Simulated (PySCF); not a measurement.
# C₃H₄OSi: excited-state relaxation, vibronic structure

What do calculations give for the excited-state relaxation, vibronic structure of C₃H₄OSi (`O=c1cc1[SiH3]`)?

Computed with PySCF 2.14.0 and routines of our own; the level stands in each step. Atoms count from 0.

## 1. The system as given

9 atoms, charge 0, multiplicity 1; geometry from: PBE0/cc-pVDZ.

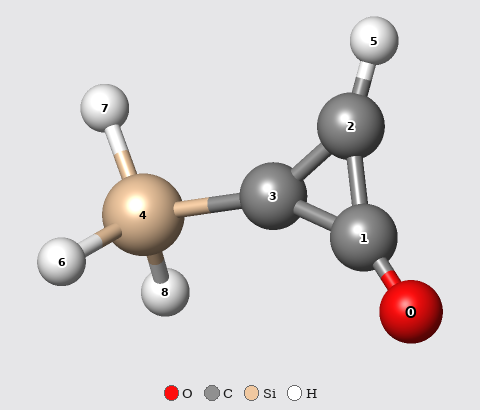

The starting geometry (oxygen red, carbon grey, silicon light orange, hydrogen white).

## 2. Excited-state relaxation: TDDFT PBE0/cc-pVDZ

Job settings and geometry (Å):

```
{"job": {"kind": "xopt", "state": "S1", "method": "TDDFT", "freq": false, "xc": "PBE0", "basis": "cc-pVDZ", "grid": 1}, "charge": 0, "multiplicity": 1}
O      2.436070    -1.432107     0.432630
C      1.738862    -0.488656     0.170924
C      1.530118     0.866158    -0.204637
C      0.423893     0.104792     0.003397
Si    -1.452520     0.013786     0.020538
H      1.849017     1.873200    -0.483657
H     -1.876623    -0.371055     1.401120
H     -2.037998     1.337775    -0.358259
H     -1.865118    -1.039650    -0.956201
```

Level: TDDFT PBE0/cc-pVDZ excited-state geometry optimisation, gas phase.

The run is started by

```console
OMP_NUM_THREADS=1 python excited_run.py task.json out
```

One launch serves the whole session: the jobs run in the order shown.

The log of the run:

```text
final grid: 37024 points
cycle   1  E = -480.8923991731  dE =  8.113e-01  |g| = 7.532e-01  |ddm| = 5.764e+00
cycle   2  E = -480.3641005856  dE =  5.283e-01  |g| = 1.758e+00  |ddm| = 3.260e+00
cycle   3  E = -481.0110245563  dE = -6.469e-01  |g| = 1.012e-01  |ddm| = 2.272e+00
cycle   4  E = -481.0128336246  dE = -1.809e-03  |g| = 6.484e-02  |ddm| = 2.814e-01
cycle   5  E = -481.0138633682  dE = -1.030e-03  |g| = 2.097e-02  |ddm| = 1.172e-01
cycle   6  E = -481.0139707492  dE = -1.074e-04  |g| = 4.770e-03  |ddm| = 3.551e-02
cycle   7  E = -481.0139767455  dE = -5.996e-06  |g| = 8.845e-04  |ddm| = 8.535e-03
cycle   8  E = -481.0139769286  dE = -1.832e-07  |g| = 4.281e-04  |ddm| = 2.079e-03
cycle   9  E = -481.0139769746  dE = -4.598e-08  |g| = 3.736e-05  |ddm| = 7.057e-04
cycle  10  E = -481.0139769752  dE = -5.798e-10  |g| = 9.278e-06  |ddm| = 1.334e-04
converged SCF energy = -481.0139769752

vertical S1 at the ground-state geometry: 3.6268 eV
step    E(state)/Eh    max force   excitation/eV  root
  0    -480.87539485   0.116995     3.7222      1
  1    -480.89502873   0.028388     3.0141      1
  2    -480.89684236   0.009934     2.8357      1
  3    -480.89764060   0.009255     2.6988      1
  4    -480.89814879   0.007375     2.6240      1
  5    -480.89873633   0.005559     2.5451      1
  6    -480.89917417   0.006206     2.4788      1
  7    -480.89970916   0.012783     2.3666      1
  8    -480.90173945   0.021767     1.9339      1
  9    -480.90396902   0.019926     1.8253      1
 10    -480.90707701   0.023958     1.6407      1
 11    -480.91183617   0.022556     1.3523      1
 12    -480.91803600   0.051665     0.9689      1
 13    -480.92396274   0.058600     0.5163      1
optimisation not converged (near crossing with ground state)
```

Run time: 59 s. Hardware: 1 thread of Arm Neoverse V2, shared host; peak memory 0.59 GiB.

Diagnosis: The excited state lay within 0.8 eV of the ground state, the driver's bar for a possible crossing, so it stopped. Cure: use a multireference or spin-flip method there. Numbers from the part that failed are no properties of the molecule.

## 3. Excited-state relaxation: UKS PBE0/cc-pVDZ

Settings changed since step 2:

```diff
@@ -1,2 +1,2 @@
-{"job": {"kind": "xopt", "state": "S1", "method": "TDDFT", "freq": false, "xc": "PBE0", "basis": "cc-pVDZ", "grid": 1}, "charge": 0, "multiplicity": 1}
+{"job": {"kind": "xopt", "state": "T1", "method": "UKS", "freq": false, "xc": "PBE0", "basis": "cc-pVDZ", "grid": 1}, "charge": 0, "multiplicity": 1}
 O      2.436070    -1.432107     0.432630
```

Method: UKS PBE0/cc-pVDZ excited-state geometry optimisation, gas phase.

The log of the run:

```text
final grid: 37024 points
cycle   1  E = -480.8923991731  dE =  8.113e-01  |g| = 7.532e-01  |ddm| = 5.764e+00
cycle   2  E = -480.3641005856  dE =  5.283e-01  |g| = 1.758e+00  |ddm| = 3.260e+00
cycle   3  E = -481.0110245563  dE = -6.469e-01  |g| = 1.012e-01  |ddm| = 2.272e+00
cycle   4  E = -481.0128336246  dE = -1.809e-03  |g| = 6.484e-02  |ddm| = 2.814e-01
cycle   5  E = -481.0138633682  dE = -1.030e-03  |g| = 2.097e-02  |ddm| = 1.172e-01
cycle   6  E = -481.0139707492  dE = -1.074e-04  |g| = 4.770e-03  |ddm| = 3.551e-02
cycle   7  E = -481.0139767455  dE = -5.996e-06  |g| = 8.845e-04  |ddm| = 8.535e-03
cycle   8  E = -481.0139769286  dE = -1.832e-07  |g| = 4.281e-04  |ddm| = 2.079e-03
cycle   9  E = -481.0139769746  dE = -4.598e-08  |g| = 3.736e-05  |ddm| = 7.057e-04
cycle  10  E = -481.0139769752  dE = -5.798e-10  |g| = 9.278e-06  |ddm| = 1.334e-04
converged SCF energy = -481.0139769752

vertical T1 at the ground-state geometry: 3.2447 eV
step    E(state)/Eh    max force   <S^2>
  0    -480.88875320   0.124760    2.0145
  1    -480.90774857   0.034959    2.0151
  2    -480.91021367   0.021323    2.0141
  3    -480.91304659   0.023487    2.0130
  4    -480.91579954   0.024020    2.0134
  5    -480.90773896   0.205961    2.0237
  6    -480.93027980   0.148292    2.0227
optimisation not converged (dissociating)
```

Run time: 28 s. Hardware: 1 thread of Arm Neoverse V2, shared host; peak memory 0.59 GiB.

Diagnosis: The run did not converge. Numbers from the part that failed are no properties of the molecule.

## 4. Excited-state relaxation: TDA PBE0/cc-pVDZ

Settings changed since step 3:

```diff
@@ -1,2 +1,2 @@
-{"job": {"kind": "xopt", "state": "T1", "method": "UKS", "freq": false, "xc": "PBE0", "basis": "cc-pVDZ", "grid": 1}, "charge": 0, "multiplicity": 1}
+{"job": {"kind": "xopt", "state": "T1", "method": "TDA", "xc": "PBE0", "basis": "cc-pVDZ", "grid": 1}, "charge": 0, "multiplicity": 1}
 O      2.436070    -1.432107     0.432630
```

Method: TDA PBE0/cc-pVDZ excited-state geometry optimisation, gas phase.

The log of the run:

```text
final grid: 37024 points
cycle   1  E = -480.8923991731  dE =  8.113e-01  |g| = 7.532e-01  |ddm| = 5.764e+00
cycle   2  E = -480.3641005856  dE =  5.283e-01  |g| = 1.758e+00  |ddm| = 3.260e+00
cycle   3  E = -481.0110245563  dE = -6.469e-01  |g| = 1.012e-01  |ddm| = 2.272e+00
cycle   4  E = -481.0128336246  dE = -1.809e-03  |g| = 6.484e-02  |ddm| = 2.814e-01
cycle   5  E = -481.0138633682  dE = -1.030e-03  |g| = 2.097e-02  |ddm| = 1.172e-01
cycle   6  E = -481.0139707492  dE = -1.074e-04  |g| = 4.770e-03  |ddm| = 3.551e-02
cycle   7  E = -481.0139767455  dE = -5.996e-06  |g| = 8.845e-04  |ddm| = 8.535e-03
cycle   8  E = -481.0139769286  dE = -1.832e-07  |g| = 4.281e-04  |ddm| = 2.079e-03
cycle   9  E = -481.0139769746  dE = -4.598e-08  |g| = 3.736e-05  |ddm| = 7.057e-04
cycle  10  E = -481.0139769752  dE = -5.798e-10  |g| = 9.278e-06  |ddm| = 1.334e-04
converged SCF energy = -481.0139769752

vertical T1 at the ground-state geometry: 3.2061 eV
step    E(state)/Eh    max force   excitation/eV  root
  0    -480.89025124   0.120716     3.3180      1
  1    -480.90909146   0.032834     2.6634      1
  2    -480.91138943   0.017938     2.4742      1
  3    -480.91321779   0.017155     2.2234      1
  4    -480.91478583   0.015230     1.9994      1
  5    -480.91896899   0.013582     1.4106      1
  6    -480.92364586   0.057753     0.5276      1
optimisation not converged (near crossing with ground state)
```

Wall time 28 s (1 thread of Arm Neoverse V2, shared host); peak memory 0.62 GiB.

Why it failed: The excited state lay within 0.8 eV of the ground state, the driver's bar for a possible crossing, so it stopped. Cure: use a multireference or spin-flip method there. Numbers from the part that failed are no properties of the molecule.

## 5. Vibronic structure: TDDFT PBE0/cc-pVDZ

Settings changed since step 4:

```diff
@@ -1,2 +1,2 @@
-{"job": {"kind": "xopt", "state": "T1", "method": "TDA", "xc": "PBE0", "basis": "cc-pVDZ", "grid": 1}, "charge": 0, "multiplicity": 1}
+{"job": {"kind": "vib", "tda": false, "freq": false, "xc": "PBE0", "basis": "cc-pVDZ", "grid": 1}, "charge": 0, "multiplicity": 1}
 O      2.436070    -1.432107     0.432630
```

Method: TDDFT PBE0/cc-pVDZ vertical-gradient vibronic structure (displaced harmonic oscillators, Condon), gas phase.

The log of the run:

```text
final grid: 37024 points
cycle   1  E = -480.8923991731  dE =  8.113e-01  |g| = 7.532e-01  |ddm| = 5.764e+00
cycle   2  E = -480.3641005856  dE =  5.283e-01  |g| = 1.758e+00  |ddm| = 3.260e+00
cycle   3  E = -481.0110245563  dE = -6.469e-01  |g| = 1.012e-01  |ddm| = 2.272e+00
cycle   4  E = -481.0128336246  dE = -1.809e-03  |g| = 6.484e-02  |ddm| = 2.814e-01
cycle   5  E = -481.0138633682  dE = -1.030e-03  |g| = 2.097e-02  |ddm| = 1.172e-01
cycle   6  E = -481.0139707492  dE = -1.074e-04  |g| = 4.770e-03  |ddm| = 3.551e-02
cycle   7  E = -481.0139767455  dE = -5.996e-06  |g| = 8.845e-04  |ddm| = 8.535e-03
cycle   8  E = -481.0139769286  dE = -1.832e-07  |g| = 4.281e-04  |ddm| = 2.079e-03
cycle   9  E = -481.0139769746  dE = -4.598e-08  |g| = 3.736e-05  |ddm| = 7.057e-04
cycle  10  E = -481.0139769752  dE = -5.798e-10  |g| = 9.278e-06  |ddm| = 1.334e-04
converged SCF energy = -481.0139769752

Singlet excitations (eV, f): 3.627 (0.0000)  5.458 (0.0001)  6.028 (0.0253)  6.464 (0.1538)  6.663 (0.0327)  6.866 (0.0046)

State S1  3.6268 eV  f = 0.00002  H->L 0.99
  relaxed dipole 1.322 D, largest gradient of the excitation energy 0.0738 Eh/bohr
  mode    cm-1        S   lambda/meV  Raman
   13    851.1    1.9557     206.4   1.000
    6    528.0    2.0853     136.5   0.410
    2    147.4    5.2824      96.5   0.081
   16   1624.1    0.3824      77.0   0.712
   10    758.3    0.1428      13.4   0.058
   11    779.0    0.0427       4.1   0.018
   15   1049.2    0.0291       3.8   0.023
    4    450.4    0.0559       3.1   0.008
   21   3168.2    0.0076       3.0   0.054
    7    548.1    0.0376       2.6   0.008
   14    981.5    0.0177       2.2   0.012
   19   2292.2    0.0068       1.9   0.025
  reorganisation energy 0.5508 eV, total S 10.057, 0-0 3.0759 eV

State S4  6.4639 eV  f = 0.15381  H->L+1 0.77, H-1->L 0.18
  relaxed dipole 6.088 D, largest gradient of the excitation energy 0.0719 Eh/bohr
  mode    cm-1        S   lambda/meV  Raman
   11    779.0    6.0726     586.5   1.000
   10    758.3    2.1338     200.6   0.333
   17   2059.1    0.1233      31.5   0.142
    4    450.4    0.5624      31.4   0.031
    2    147.4    0.8394      15.3   0.005
   14    981.5    0.1080      13.1   0.028
   19   2292.2    0.0410      11.7   0.059
   15   1049.2    0.0885      11.5   0.026
   13    851.1    0.0587       6.2   0.012
    1     54.5    0.2571       1.7   0.000
    7    548.1    0.0122       0.8   0.001
  reorganisation energy 0.9111 eV, total S 10.301, 0-0 5.5528 eV

State S5  6.6627 eV  f = 0.03271  H->L+3 0.94
  relaxed dipole 5.839 D, largest gradient of the excitation energy 0.0732 Eh/bohr
  mode    cm-1        S   lambda/meV  Raman
    6    528.0    6.9489     454.9   1.000
   10    758.3    1.4587     137.1   0.433
   18   2269.2    0.2926      82.3   0.778
    2    147.4    2.5541      46.7   0.029
   13    851.1    0.3546      37.4   0.133
   15   1049.2    0.2845      37.0   0.162
   11    779.0    0.1219      11.8   0.038
   16   1624.1    0.0398       8.0   0.054
    4    450.4    0.0629       3.5   0.007
    7    548.1    0.0368       2.5   0.006
   17   2059.1    0.0091       2.3   0.020
   21   3168.2    0.0057       2.2   0.030
  reorganisation energy 0.8313 eV, total S 12.520, 0-0 5.8313 eV

State T1  3.2061 eV  f = 0.00000  H->L 0.98
  relaxed dipole 1.382 D, largest gradient of the excitation energy 0.0764 Eh/bohr
  mode    cm-1        S   lambda/meV  Raman
   13    851.1    1.7667     186.4   1.000
    6    528.0    1.8959     124.1   0.413
    2    147.4    4.6782      85.5   0.079
   16   1624.1    0.3449      69.5   0.711
   10    758.3    0.1075      10.1   0.048
   11    779.0    0.0408       3.9   0.019
   21   3168.2    0.0093       3.7   0.073
   17   2059.1    0.0133       3.4   0.044
   15   1049.2    0.0213       2.8   0.018
   14    981.5    0.0197       2.4   0.015
    4    450.4    0.0273       1.5   0.004
    7    548.1    0.0219       1.5   0.005
  reorganisation energy 0.4961 eV, total S 8.959, 0-0 2.7099 eV
  absorption maximum 3.160 eV, width 0.536 eV
```

Run time: 7.7 s. Hardware: 1 thread of Arm Neoverse V2, shared host; peak memory 0.59 GiB.

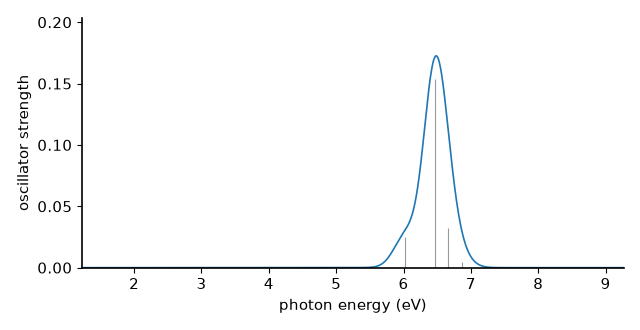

Absorption lines of the singlets. Lines are broadened to a width of 0.40 eV (Gaussian).

## 6. Summary of results

```
                                                                                    quantity                               value
S1: vertical, reorganisation, 0-0, total S (step 5, TDDFT PBE0/cc-pVDZ, modes from GFN2-xTB)           3.63, 0.55, 3.08 eV; 10.1
S4: vertical, reorganisation, 0-0, total S (step 5, TDDFT PBE0/cc-pVDZ, modes from GFN2-xTB)           6.46, 0.91, 5.55 eV; 10.3
S5: vertical, reorganisation, 0-0, total S (step 5, TDDFT PBE0/cc-pVDZ, modes from GFN2-xTB)           6.66, 0.83, 5.83 eV; 12.5
                                                                                        runs  3 failed, 0 ended on unsound input
```

In words: In step 5 the harmonic model is doubtful. The vibronic model keeps the ground-state modes (from xTB) and shifts them along the gradient alone, so it can miss much of the relaxation that a full optimisation finds.
